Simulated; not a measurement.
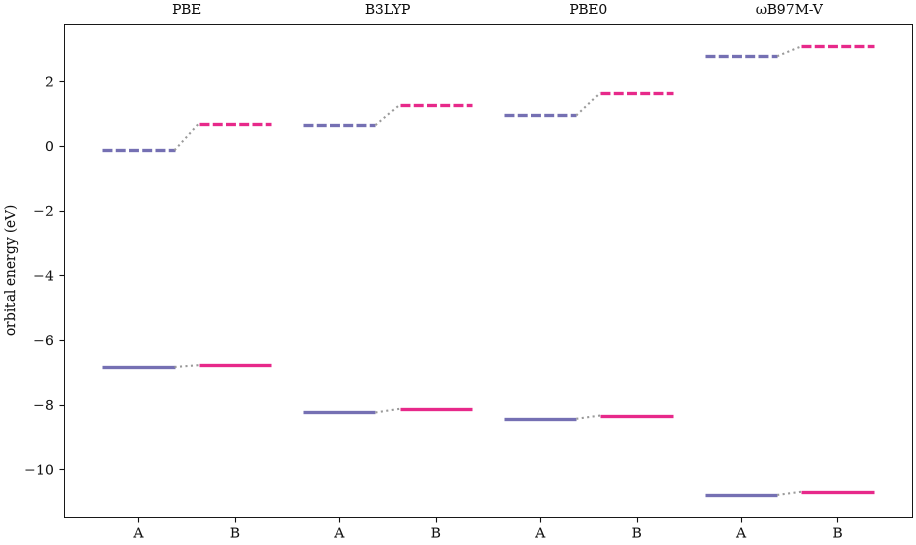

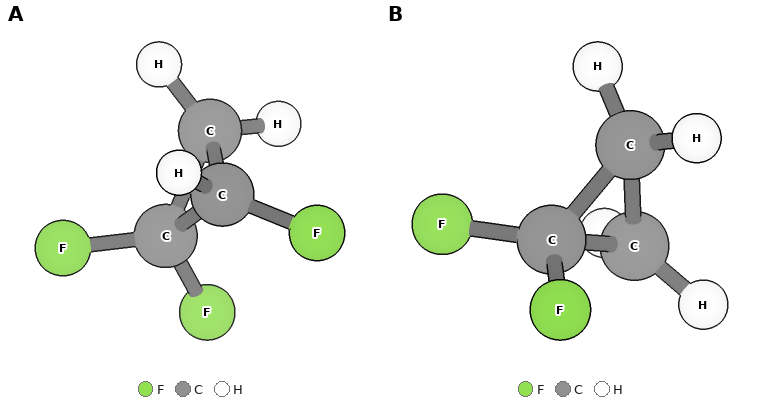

One change: A, C₃H₃F₃ (SMILES F[C@H]1CC1(F)F), becomes B, C₃H₄F₂ (SMILES FC1(F)CC1). F on C is replaced by H. HOMO (solid) and LUMO (dashed) computed in def2-TZVPP at PBE0-D4/def2-TZVP geometries, both minima by their frequencies, gas phase. Empty levels above zero depend strongly on the basis.

**What does the change do to HOMO and LUMO?**

PBE: the HOMO rises by 0.06 eV, the LUMO rises by 0.82 eV, and the separation goes from 6.70 to 7.46 eV. B3LYP: the HOMO rises by 0.11 eV, the LUMO rises by 0.63 eV, and the separation goes from 8.88 to 9.40 eV. PBE0: the HOMO rises by 0.10 eV, the LUMO rises by 0.71 eV, and the separation goes from 9.38 to 9.98 eV. ωB97M-V: the HOMO rises by 0.10 eV, the LUMO rises by 0.31 eV, and the separation goes from 13.56 to 13.77 eV.

**Do the functionals agree on the effect?**

They agree on the direction for both levels; the HOMO shift lies between 0.06 and 0.11 eV and the LUMO shift between 0.31 and 0.82 eV, while the separations themselves differ by up to 6.9 eV between functionals.
